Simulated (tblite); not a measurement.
**Geometry relaxation of C$_{6}$H$_{14}$OSi (part 1 of 4)**

- system: C$_{6}$H$_{14}$OSi
- method: GFN2-xTB geometry optimisation, gas phase (tblite 0.8.0)

It belongs to a series of runs on one base structure; here: CH2 replaced by C=O.

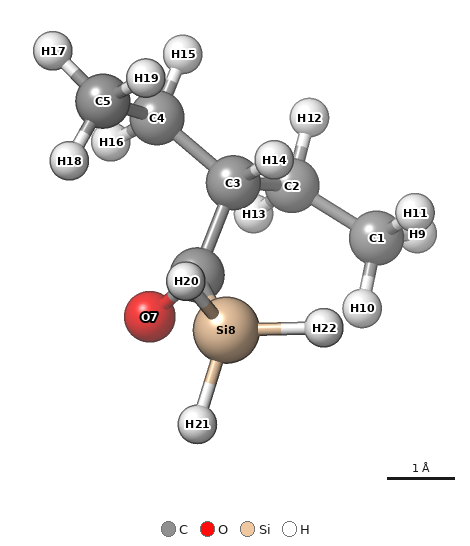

Fig. 1: The input geometry (ball-and-stick view, seen at a tilt; atoms are numbered from 1 in the order of the input).

Key numbers

| quantity | value |
| --- | --- |
| outcome | converged |
| total energy | −701.0963 eV |
| hardware | 1 CPU thread, shared host |
| peak memory | 0.18 GiB |

Input file
```
{"job": {"kind": "relax", "xc": "GFN2-xTB", "basis": "xTB"}, "charge": 0, "multiplicity": 1}
C      1.954000     1.190000    -1.276600
C      1.711800    -0.021700    -0.401400
C      0.235700    -0.301400    -0.107100
C      0.070400    -1.643500     0.600900
C     -1.381700    -2.092100     0.756100
C     -0.351100     0.814900     0.752700
O      0.060600     1.096300     1.874900
Si    -1.770800     1.856000     0.082200
H      3.015900     1.291300    -1.504500
H      1.619900     2.112600    -0.775900
H      1.400000     1.097800    -2.223500
H      2.152100    -0.899700    -0.893100
H      2.261100     0.109600     0.558300
H     -0.303600    -0.347100    -1.069800
H      0.603600    -2.416700     0.048700
H      0.524600    -1.608800     1.618600
H     -1.427700    -3.085200     1.199300
H     -1.946700    -1.416300     1.393500
H     -1.874100    -2.130400    -0.221600
H     -2.995700     1.018200    -0.070500
H     -2.123300     3.027800     0.936700
H     -1.445400     2.368000    -1.278600
```

The first line tells a small driver script what to run in tblite; the rest is the geometry in Å.

Launch command:
```bash
OMP_NUM_THREADS=1 python <driver script> task.json out
```

Output
```
step      E/eV     max force
  0    -700.96019    1.630
  1    -701.02836    1.352
  2    -701.05607    0.542
  3    -701.06626    0.317
  4    -701.07109    0.142
  5    -701.07415    0.141
  6    -701.07719    0.159
  7    -701.07966    0.160
  8    -701.08228    0.115
  9    -701.08452    0.133
 10    -701.08644    0.113
 11    -701.08803    0.087
 12    -701.08921    0.081
 13    -701.08988    0.049
 14    -701.09025    0.048
 15    -701.09057    0.057
 16    -701.09095    0.064
 17    -701.09132    0.044
 18    -701.09164    0.045
 19    -701.09194    0.045
 20    -701.09229    0.052
 21    -701.09269    0.057
 22    -701.09311    0.052
 23    -701.09350    0.049
 24    -701.09389    0.068
 25    -701.09428    0.067
 26    -701.09464    0.043
 27    -701.09491    0.037
 28    -701.09511    0.035
 29    -701.09526    0.038
 30    -701.09537    0.027
 31    -701.09547    0.028
 32    -701.09559    0.028
 33    -701.09573    0.041
 34    -701.09587    0.032
 35    -701.09597    0.019
 36    -701.09604    0.022
 37    -701.09610    0.023
 38    -701.09616    0.022
 39    -701.09620    0.013
 40    -701.09624    0.013
 41    -701.09627    0.013
 42    -701.09629    0.012
 43    -701.09631    0.008
```

Trajectory as extended XYZ (Å, eV, eV/Å), 37 of the 44 frames kept, from step=0 to step=43
```
22
Properties=species:S:1:pos:R:3:forces:R:3 step=0 energy=-700.96019
C     1.9540    1.1900   -1.2766   -0.3540   0.5090  -0.2470
C     1.7118   -0.0217   -0.4014    0.6620  -0.2420   0.6200
C     0.2357   -0.3014   -0.1071   -0.1310   0.1510  -0.0340
C     0.0704   -1.6435    0.6009    0.0860  -0.3830   0.9160
C    -1.3817   -2.0921    0.7561   -0.1270   0.0950  -0.2960
C    -0.3511    0.8149    0.7527    0.5960   0.1810   1.0000
O     0.0606    1.0963    1.8749   -0.0540  -0.6200  -1.0100
Si   -1.7708    1.8560    0.0822   -1.2490   0.8260  -0.6450
H     3.0159    1.2913   -1.5045   -0.1330  -0.0180   0.0240
H     1.6199    2.1126   -0.7759    0.1140  -0.3290  -0.1830
H     1.4000    1.0978   -2.2235    0.2090   0.0570   0.2980
H     2.1521   -0.8997   -0.8931   -0.1340   0.0590   0.0580
H     2.2611    0.1096    0.5583   -0.3830  -0.0570  -0.4340
H    -0.3036   -0.3471   -1.0698    0.0200   0.1090   0.2540
H     0.6036   -2.4167    0.0487    0.1020  -0.0040  -0.1320
H     0.5246   -1.6088    1.6186   -0.1710   0.1800  -0.6030
H    -1.4277   -3.0852    1.1993    0.0530   0.0310  -0.0290
H    -1.9467   -1.4163    1.3935    0.0440   0.0730   0.0020
H    -1.8741   -2.1304   -0.2216    0.0700   0.0020   0.1790
H    -2.9957    1.0182   -0.0705    0.4300   0.1190   0.0950
H    -2.1233    3.0278    0.9367    0.2970  -0.5310  -0.1990
H    -1.4454    2.3680   -1.2786    0.0530  -0.2090   0.3660
22
Properties=species:S:1:pos:R:3:forces:R:3 step=1 energy=-701.02836
C     1.9489    1.1972   -1.2801    0.0160  -0.0280   0.0630
C     1.7213   -0.0252   -0.3925    0.0360   0.0310  -0.0370
C     0.2339   -0.2993   -0.1076    0.1290  -0.0560   0.2490
C     0.0717   -1.6489    0.6140   -0.0790  -0.1390   0.0110
C    -1.3835   -2.0908    0.7519   -0.0170   0.0020   0.0620
C    -0.3426    0.8175    0.7670   -0.5570  -0.0530  -1.2310
O     0.0598    1.0875    1.8604    0.7180  -0.1120   1.0560
Si   -1.7886    1.8678    0.0730   -0.6040   0.3480  -0.3820
H     3.0140    1.2910   -1.5042   -0.1630   0.0220   0.0050
H     1.6215    2.1079   -0.7785    0.0000  -0.0580  -0.0480
H     1.4030    1.0986   -2.2193    0.0490   0.0260   0.0830
H     2.1502   -0.8989   -0.8922   -0.0460  -0.0150   0.0310
H     2.2557    0.1087    0.5521   -0.1010   0.0010  -0.0050
H    -0.3033   -0.3455   -1.0662   -0.0090   0.1010   0.1890
H     0.6051   -2.4168    0.0468    0.0510   0.0430  -0.0230
H     0.5221   -1.6062    1.6100    0.0150   0.1560  -0.0920
H    -1.4270   -3.0848    1.1989    0.0120   0.0690  -0.0560
H    -1.9461   -1.4153    1.3935    0.0380   0.0560  -0.0270
H    -1.8731   -2.1304   -0.2191    0.0160   0.0130  -0.0050
H    -2.9895    1.0199   -0.0691    0.2310   0.0290   0.0600
H    -2.1191    3.0203    0.9339    0.2030  -0.3160  -0.0780
H    -1.4447    2.3650   -1.2734    0.0620  -0.1200   0.1750
22
Properties=species:S:1:pos:R:3:forces:R:3 step=2 energy=-701.05607
C     1.9471    1.1998   -1.2807    0.1280  -0.2440   0.1680
C     1.7256   -0.0262   -0.3894   -0.2260   0.1110  -0.2670
C     0.2348   -0.2992   -0.1044    0.0910  -0.0920   0.1660
C     0.0711   -1.6530    0.6195   -0.1100   0.0110  -0.3460
C    -1.3845   -2.0902    0.7510    0.0210  -0.0210   0.1540
C    -0.3466    0.8179    0.7563   -0.0650   0.3030   0.2280
O     0.0692    1.0823    1.8687    0.0670  -0.3460  -0.4120
Si   -1.8041    1.8773    0.0641   -0.1310   0.0520  -0.1250
H     3.0110    1.2912   -1.5040   -0.1070   0.0390  -0.0100
H     1.6222    2.1052   -0.7803   -0.0580   0.0820   0.0360
H     1.4049    1.0993   -2.2164   -0.0340   0.0040  -0.0310
H     2.1488   -0.8987   -0.8915   -0.0090  -0.0500   0.0140
H     2.2521    0.1084    0.5495    0.0430   0.0340   0.2020
H    -0.3033   -0.3435   -1.0621    0.0090   0.0600   0.1530
H     0.6064   -2.4162    0.0457    0.0280   0.0500   0.0150
H     0.5213   -1.6030    1.6052    0.1010   0.1280   0.1610
H    -1.4265   -3.0837    1.1980   -0.0140   0.0450  -0.0430
H    -1.9454   -1.4141    1.3931    0.0290   0.0570  -0.0250
H    -1.8725   -2.1302   -0.2181   -0.0050   0.0180  -0.0710
H    -2.9839    1.0210   -0.0678    0.0350  -0.0800   0.0240
H    -2.1146    3.0129    0.9317    0.1260  -0.1240   0.0350
H    -1.4435    2.3621   -1.2689    0.0830  -0.0360  -0.0250
22
Properties=species:S:1:pos:R:3:forces:R:3 step=4 energy=-701.07109
C     1.9480    1.1950   -1.2767   -0.0540   0.0280   0.0040
C     1.7215   -0.0246   -0.3928   -0.0230  -0.0510   0.0940
C     0.2358   -0.3005   -0.0999   -0.0820   0.0710  -0.0300
C     0.0690   -1.6534    0.6143    0.0350   0.0560   0.0400
C    -1.3849   -2.0901    0.7535    0.0020   0.0260  -0.0280
C    -0.3512    0.8264    0.7554   -0.0060  -0.0210  -0.0670
O     0.0769    1.0691    1.8618    0.0710  -0.0980  -0.0350
Si   -1.8134    1.8819    0.0564    0.0730  -0.0680  -0.0140
H     3.0073    1.2926   -1.5043   -0.0020   0.0160  -0.0010
H     1.6206    2.1059   -0.7800   -0.0270  -0.0090   0.0140
H     1.4050    1.0998   -2.2154   -0.0110  -0.0030   0.0150
H     2.1475   -0.9003   -0.8906   -0.0340  -0.0130   0.0260
H     2.2508    0.1092    0.5534   -0.0470   0.0040   0.0140
H    -0.3030   -0.3404   -1.0544   -0.0370   0.0340   0.0360
H     0.6083   -2.4148    0.0451    0.0260   0.0180  -0.0130
H     0.5236   -1.5972    1.6064    0.0070   0.0750  -0.0330
H    -1.4269   -3.0824    1.1966   -0.0180  -0.0100   0.0030
H    -1.9440   -1.4110    1.3924    0.0190   0.0570  -0.0020
H    -1.8721   -2.1294   -0.2191    0.0040   0.0170   0.0000
H    -2.9813    1.0175   -0.0664   -0.0520  -0.1230   0.0040
H    -2.1082    3.0061    0.9329    0.0710  -0.0110   0.0890
H    -1.4396    2.3600   -1.2692    0.0840   0.0030  -0.1150
22
Properties=species:S:1:pos:R:3:forces:R:3 step=5 energy=-701.07415
C     1.9470    1.1942   -1.2754   -0.0500   0.0530  -0.0140
C     1.7197   -0.0253   -0.3917    0.0120  -0.0340   0.0940
C     0.2342   -0.2993   -0.0992   -0.0640   0.0590  -0.0480
C     0.0691   -1.6522    0.6136    0.0300   0.0380   0.0720
C    -1.3850   -2.0894    0.7535    0.0130   0.0280  -0.0310
C    -0.3529    0.8287    0.7536    0.0420  -0.1070  -0.0820
O     0.0811    1.0625    1.8586    0.0460  -0.0130   0.0500
Si   -1.8149    1.8819    0.0535    0.0770  -0.0660   0.0010
H     3.0060    1.2934   -1.5045   -0.0030   0.0060   0.0100
H     1.6195    2.1059   -0.7796   -0.0260  -0.0190   0.0160
H     1.4048    1.0999   -2.2147   -0.0170  -0.0090   0.0170
H     2.1463   -0.9011   -0.8897   -0.0430  -0.0020   0.0370
H     2.2492    0.1096    0.5550   -0.0560  -0.0040  -0.0010
H    -0.3037   -0.3385   -1.0510   -0.0720   0.0200  -0.0520
H     0.6095   -2.4139    0.0446    0.0130   0.0370  -0.0020
H     0.5244   -1.5935    1.6059   -0.0040   0.0610  -0.0480
H    -1.4274   -3.0823    1.1962   -0.0180   0.0040   0.0040
H    -1.9431   -1.4087    1.3922    0.0210   0.0420  -0.0070
H    -1.8719   -2.1287   -0.2194    0.0040   0.0190   0.0050
H    -2.9816    1.0135   -0.0659   -0.0350  -0.1020   0.0000
H    -2.1045    3.0036    0.9354    0.0600  -0.0090   0.0760
H    -1.4363    2.3593   -1.2719    0.0690  -0.0020  -0.0980
22
Properties=species:S:1:pos:R:3:forces:R:3 step=6 energy=-701.07719
C     1.9454    1.1937   -1.2739   -0.0290   0.0480  -0.0150
C     1.7177   -0.0262   -0.3894    0.0260   0.0070   0.0390
C     0.2316   -0.2973   -0.0992   -0.0200   0.0020  -0.0700
C     0.0695   -1.6503    0.6136    0.0070   0.0140   0.0530
C    -1.3847   -2.0882    0.7533    0.0170   0.0250  -0.0160
C    -0.3535    0.8293    0.7511    0.0740  -0.1360  -0.0370
O     0.0861    1.0550    1.8554    0.0080   0.0550   0.0890
Si   -1.8150    1.8806    0.0504    0.0520  -0.0450   0.0020
H     3.0044    1.2945   -1.5043   -0.0130  -0.0020   0.0230
H     1.6177    2.1057   -0.7788   -0.0270  -0.0200   0.0200
H     1.4041    1.0997   -2.2137   -0.0250  -0.0140   0.0180
H     2.1442   -0.9021   -0.8880   -0.0460   0.0060   0.0460
H     2.2466    0.1099    0.5571   -0.0570  -0.0090   0.0050
H    -0.3061   -0.3362   -1.0486   -0.0920   0.0050  -0.1230
H     0.6110   -2.4120    0.0441    0.0000   0.0560   0.0150
H     0.5255   -1.5883    1.6049   -0.0040   0.0490  -0.0350
H    -1.4283   -3.0819    1.1958   -0.0140   0.0280   0.0020
H    -1.9417   -1.4054    1.3916    0.0230   0.0220  -0.0150
H    -1.8715   -2.1276   -0.2197    0.0070   0.0220   0.0080
H    -2.9825    1.0073   -0.0653    0.0140  -0.0580  -0.0030
H    -2.0992    3.0006    0.9395    0.0560  -0.0320   0.0410
H    -1.4315    2.3585   -1.2767    0.0430  -0.0200  -0.0450
22
Properties=species:S:1:pos:R:3:forces:R:3 step=7 energy=-701.07966
C     1.9436    1.1939   -1.2727   -0.0070   0.0250  -0.0070
C     1.7161   -0.0266   -0.3873    0.0150   0.0360  -0.0250
C     0.2292   -0.2959   -0.1006    0.0180  -0.0500  -0.0790
C     0.0699   -1.6483    0.6139   -0.0150  -0.0020   0.0070
C    -1.3842   -2.0868    0.7531    0.0120   0.0190   0.0010
C    -0.3526    0.8278    0.7492    0.0650  -0.0990   0.0210
O     0.0900    1.0497    1.8536   -0.0190   0.0780   0.0780
Si   -1.8139    1.8786    0.0480    0.0250  -0.0260  -0.0020
H     3.0028    1.2953   -1.5038   -0.0210  -0.0040   0.0290
H     1.6156    2.1054   -0.7776   -0.0290  -0.0130   0.0230
H     1.4030    1.0994   -2.2127   -0.0310  -0.0160   0.0160
H     2.1416   -0.9029   -0.8857   -0.0350   0.0070   0.0440
H     2.2435    0.1100    0.5592   -0.0530  -0.0090   0.0160
H    -0.3097   -0.3342   -1.0489   -0.0810  -0.0050  -0.1380
H     0.6123   -2.4094    0.0441   -0.0030   0.0540   0.0230
H     0.5264   -1.5830    1.6038    0.0000   0.0420  -0.0110
H    -1.4294   -3.0809    1.1955   -0.0100   0.0450   0.0010
H    -1.9401   -1.4023    1.3909    0.0200   0.0090  -0.0170
H    -1.8712   -2.1263   -0.2199    0.0100   0.0240   0.0070
H    -2.9829    1.0011   -0.0649    0.0640  -0.0130  -0.0050
H    -2.0938    2.9975    0.9436    0.0550  -0.0630   0.0020
H    -1.4267    2.3574   -1.2814    0.0180  -0.0400   0.0150
22
Properties=species:S:1:pos:R:3:forces:R:3 step=8 energy=-701.08228
C     1.9416    1.1945   -1.2716    0.0100  -0.0030   0.0040
C     1.7145   -0.0263   -0.3856   -0.0090   0.0460  -0.0750
C     0.2269   -0.2955   -0.1039    0.0360  -0.0730  -0.0650
C     0.0700   -1.6460    0.6142   -0.0260  -0.0100  -0.0440
C    -1.3835   -2.0850    0.7528    0.0020   0.0140   0.0140
C    -0.3504    0.8245    0.7480    0.0250  -0.0210   0.0660
O     0.0937    1.0455    1.8527   -0.0360   0.0690   0.0350
Si   -1.8118    1.8755    0.0456    0.0080  -0.0120  -0.0010
H     3.0007    1.2962   -1.5027   -0.0210   0.0000   0.0290
H     1.6128    2.1048   -0.7758   -0.0300  -0.0020   0.0230
H     1.4011    1.0986   -2.2113   -0.0330  -0.0130   0.0120
H     2.1382   -0.9036   -0.8823   -0.0080   0.0010   0.0300
H     2.2392    0.1100    0.5619   -0.0510  -0.0050   0.0220
H    -0.3150   -0.3322   -1.0519   -0.0420  -0.0140  -0.1060
H     0.6136   -2.4056    0.0445    0.0030   0.0290   0.0240
H     0.5274   -1.5765    1.6025    0.0010   0.0370   0.0090
H    -1.4307   -3.0791    1.1952   -0.0040   0.0500   0.0040
H    -1.9380   -1.3987    1.3898    0.0110   0.0050  -0.0120
H    -1.8705   -2.1243   -0.2200    0.0110   0.0250   0.0010
H    -2.9821    0.9942   -0.0646    0.1090   0.0290  -0.0080
H    -2.0868    2.9930    0.9481    0.0530  -0.0900  -0.0350
H    -1.4212    2.3555   -1.2863   -0.0070  -0.0600   0.0740
22
Properties=species:S:1:pos:R:3:forces:R:3 step=10 energy=-701.08644
C     1.9383    1.1958   -1.2700    0.0000  -0.0180   0.0100
C     1.7114   -0.0245   -0.3859   -0.0400  -0.0060  -0.0510
C     0.2240   -0.2974   -0.1125   -0.0080   0.0030   0.0100
C     0.0695   -1.6426    0.6129   -0.0030   0.0000  -0.0580
C    -1.3824   -2.0810    0.7524   -0.0110   0.0130   0.0060
C    -0.3464    0.8185    0.7486   -0.0490   0.0720   0.0330
O     0.0976    1.0425    1.8534   -0.0300   0.0050  -0.0390
Si   -1.8067    1.8694    0.0424    0.0290  -0.0180   0.0210
H     2.9969    1.2977   -1.4994   -0.0030   0.0140   0.0140
H     1.6065    2.1037   -0.7719   -0.0240   0.0070   0.0110
H     1.3963    1.0969   -2.2083   -0.0220   0.0050   0.0010
H     2.1330   -0.9048   -0.8759    0.0510  -0.0100  -0.0170
H     2.2290    0.1098    0.5667   -0.0540   0.0070  -0.0040
H    -0.3249   -0.3299   -1.0614    0.0470  -0.0190   0.0150
H     0.6162   -2.3991    0.0461    0.0230  -0.0500   0.0070
H     0.5286   -1.5642    1.6002   -0.0130   0.0250  -0.0020
H    -1.4331   -3.0737    1.1954    0.0030   0.0250   0.0180
H    -1.9344   -1.3925    1.3877   -0.0120   0.0180   0.0070
H    -1.8690   -2.1198   -0.2201    0.0010   0.0210  -0.0130
H    -2.9748    0.9848   -0.0648    0.1030   0.0400  -0.0160
H    -2.0731    2.9810    0.9533    0.0330  -0.0690  -0.0430
H    -1.4131    2.3489   -1.2898   -0.0210  -0.0630   0.0920
22
Properties=species:S:1:pos:R:3:forces:R:3 step=11 energy=-701.08803
C     1.9369    1.1962   -1.2694   -0.0140  -0.0080   0.0040
C     1.7096   -0.0240   -0.3872   -0.0320  -0.0340  -0.0070
C     0.2228   -0.2981   -0.1158   -0.0300   0.0410   0.0350
C     0.0693   -1.6415    0.6113    0.0120   0.0040  -0.0270
C    -1.3823   -2.0791    0.7523   -0.0110   0.0150  -0.0060
C    -0.3460    0.8175    0.7494   -0.0460   0.0570  -0.0150
O     0.0982    1.0423    1.8536   -0.0160  -0.0150  -0.0400
Si   -1.8041    1.8666    0.0417    0.0430  -0.0230   0.0320
H     2.9954    1.2985   -1.4977    0.0020   0.0190   0.0060
H     1.6036    2.1033   -0.7701   -0.0180   0.0020   0.0030
H     1.3939    1.0963   -2.2071   -0.0110   0.0150  -0.0040
H     2.1323   -0.9054   -0.8738    0.0600  -0.0060  -0.0320
H     2.2234    0.1098    0.5681   -0.0510   0.0100  -0.0190
H    -0.3276   -0.3297   -1.0652    0.0660  -0.0150   0.0540
H     0.6178   -2.3979    0.0470    0.0210  -0.0670   0.0020
H     0.5286   -1.5589    1.5991   -0.0210   0.0160  -0.0190
H    -1.4339   -3.0709    1.1959    0.0030   0.0100   0.0210
H    -1.9334   -1.3897    1.3871   -0.0160   0.0240   0.0110
H    -1.8683   -2.1175   -0.2204   -0.0070   0.0160  -0.0140
H    -2.9690    0.9825   -0.0653    0.0590   0.0110  -0.0210
H    -2.0669    2.9745    0.9539    0.0180  -0.0250  -0.0160
H    -1.4107    2.3446   -1.2883   -0.0100  -0.0470   0.0530
22
Properties=species:S:1:pos:R:3:forces:R:3 step=12 energy=-701.08921
C     1.9356    1.1964   -1.2688   -0.0230   0.0030  -0.0020
C     1.7077   -0.0242   -0.3884   -0.0120  -0.0390   0.0210
C     0.2214   -0.2980   -0.1176   -0.0260   0.0420   0.0370
C     0.0693   -1.6406    0.6097    0.0150   0.0000   0.0040
C    -1.3824   -2.0773    0.7521   -0.0090   0.0140  -0.0130
C    -0.3465    0.8176    0.7495   -0.0170   0.0150  -0.0440
O     0.0983    1.0420    1.8532   -0.0030  -0.0170  -0.0200
Si   -1.8015    1.8642    0.0418    0.0390  -0.0170   0.0330
H     2.9942    1.2996   -1.4962   -0.0020   0.0200   0.0020
H     1.6010    2.1030   -0.7687   -0.0120  -0.0060  -0.0030
H     1.3919    1.0961   -2.2062   -0.0020   0.0210  -0.0070
H     2.1330   -0.9059   -0.8729    0.0510   0.0050  -0.0340
H     2.2182    0.1100    0.5688   -0.0390   0.0100  -0.0230
H    -0.3284   -0.3298   -1.0672    0.0570  -0.0090   0.0570
H     0.6193   -2.3982    0.0477    0.0090  -0.0570   0.0040
H     0.5282   -1.5547    1.5978   -0.0230   0.0060  -0.0270
H    -1.4344   -3.0685    1.1968    0.0010   0.0040   0.0190
H    -1.9329   -1.3872    1.3868   -0.0130   0.0240   0.0070
H    -1.8680   -2.1154   -0.2209   -0.0120   0.0110  -0.0090
H    -2.9633    0.9811   -0.0661    0.0130  -0.0200  -0.0230
H    -2.0620    2.9690    0.9540    0.0030   0.0190   0.0150
H    -1.4091    2.3404   -1.2861    0.0050  -0.0270   0.0060
22
Properties=species:S:1:pos:R:3:forces:R:3 step=13 energy=-701.08988
C     1.9346    1.1964   -1.2684   -0.0210   0.0070  -0.0050
C     1.7063   -0.0249   -0.3889    0.0080  -0.0240   0.0200
C     0.2204   -0.2974   -0.1179   -0.0020   0.0110   0.0210
C     0.0694   -1.6403    0.6086    0.0060  -0.0080   0.0170
C    -1.3826   -2.0761    0.7519   -0.0070   0.0110  -0.0110
C    -0.3470    0.8181    0.7490    0.0150  -0.0180  -0.0380
O     0.0984    1.0414    1.8525    0.0030  -0.0090   0.0020
Si   -1.7995    1.8627    0.0424    0.0170  -0.0020   0.0240
H     2.9934    1.3005   -1.4954   -0.0100   0.0170   0.0020
H     1.5993    2.1027   -0.7680   -0.0110  -0.0100  -0.0040
H     1.3907    1.0965   -2.2059    0.0020   0.0220  -0.0080
H     2.1343   -0.9061   -0.8730    0.0340   0.0140  -0.0260
H     2.2146    0.1103    0.5688   -0.0230   0.0080  -0.0130
H    -0.3278   -0.3301   -1.0673    0.0330  -0.0050   0.0330
H     0.6203   -2.3994    0.0483   -0.0060  -0.0340   0.0100
H     0.5275   -1.5521    1.5967   -0.0180  -0.0020  -0.0200
H    -1.4347   -3.0670    1.1976   -0.0020   0.0080   0.0130
H    -1.9328   -1.3854    1.3867   -0.0060   0.0180  -0.0020
H    -1.8680   -2.1140   -0.2214   -0.0130   0.0080  -0.0030
H    -2.9598    0.9799   -0.0670   -0.0090  -0.0350  -0.0220
H    -2.0591    2.9662    0.9543   -0.0040   0.0390   0.0300
H    -1.4081    2.3374   -1.2846    0.0130  -0.0150  -0.0200
```

The GFN2-xTB geometry optimisation behind this (22 atoms in its input) needed 0.28 s on one thread of Arm Neoverse V2. The machine was shared with other jobs, which can slow a run.
